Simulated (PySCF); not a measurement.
CH$_{12}$N$_{2}$Si$_{4}$

```tsv
atom	x (Å)	y (Å)	z (Å)
Si	3.7991	0.1083	-0.7305
Si	2.0892	0.2830	0.8017
N	0.6061	0.2504	-0.0979
Si	-0.9920	0.5801	0.4911
C	-2.2722	0.4936	-0.9442
N	-3.1387	-0.5053	-0.3331
Si	-2.4688	-1.0814	1.1417
H	3.5497	-0.9034	-1.7679
H	4.0801	1.3501	-1.4585
H	5.0594	-0.2794	-0.0895
H	2.0691	-0.7893	1.8162
H	2.0331	1.5361	1.5629
H	0.6370	-0.2685	-0.9612
H	-0.9057	1.9127	1.1011
H	-1.8779	0.1503	-1.9076
H	-2.8198	1.4207	-1.1356
H	-3.9404	-0.8117	-0.8592
H	-2.1003	-2.5115	1.1074
H	-3.4169	-0.9254	2.2555
```

Geometry: GFN2-xTB.

Level of theory: PBE0/pcSseg-1, SCF density, gas phase, non-relativistic in PySCF 2.14.0.

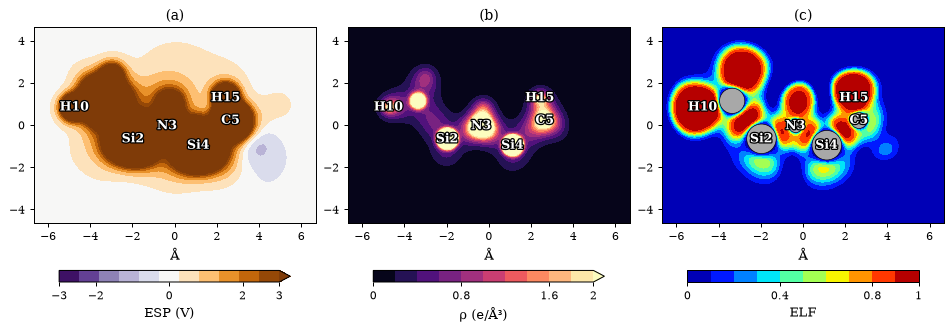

Figure 1. (a) electrostatic potential; (b) electron density; (c) electron localisation function on the plane of atoms Si2, N3 and Si4. Grey discs cover the atomic cores in the ELF map.

**Describe what can be read from this map.**

- The plane passes through Si, N, C and H nuclei.
- Si–N (1.73 Å): ρ is about 1 e/Å³ halfway; the ELF peaks at about 0.90 between the atoms: a shared but strongly polarised pair.
- C–Si (1.93 Å): ρ is about 0.91 e/Å³ halfway; the ELF peaks at about 0.95 between the atoms (a covalent bond).
- C–H (1.10 Å): the density is about 2 e/Å³ at the midpoint; the ELF climbs to about 1 towards the hydrogen, as it does in any bond to H: an ordinary covalent bond to hydrogen.
- In this plane, outside the dense part of the molecule, the potential is most negative (−0.9 V) near N6, which lies off the plane.

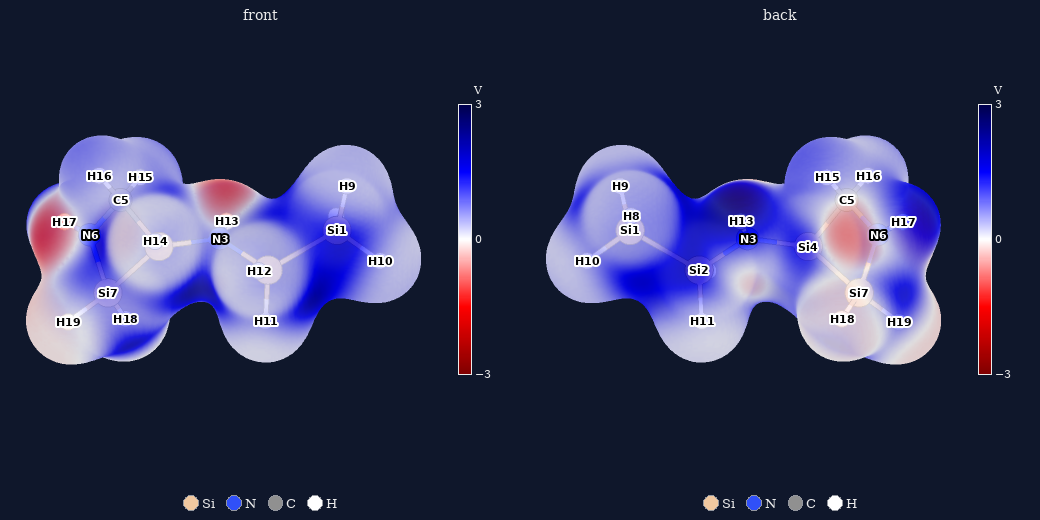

Figure 2. The electrostatic potential painted on the density surface at 0.004 e/bohr³, seen from the front and from behind; the colour scale runs from red (negative) to blue (positive).

**Which sites attract a positive test charge, and which a negative one?**

A positive charge is drawn to the negative regions and a negative charge to the positive ones. The most negative region (about −1.0 V, or −23 kcal/mol for a unit charge) lies over N3 and N6, the most positive (about +2.3 V, or +53 kcal/mol for a unit charge) over Si4 and H13.

**How polar is the molecule by this calculation?**

Its dipole moment is 1.08 D.

Cost: the PBE0/pcSseg-1 NMR shielding run behind this (19 atoms in its input) took 2.2 min of wall time on one thread of Intel Xeon at 2.5 GHz, with a peak memory of 0.94 GiB. The host was shared with other jobs.
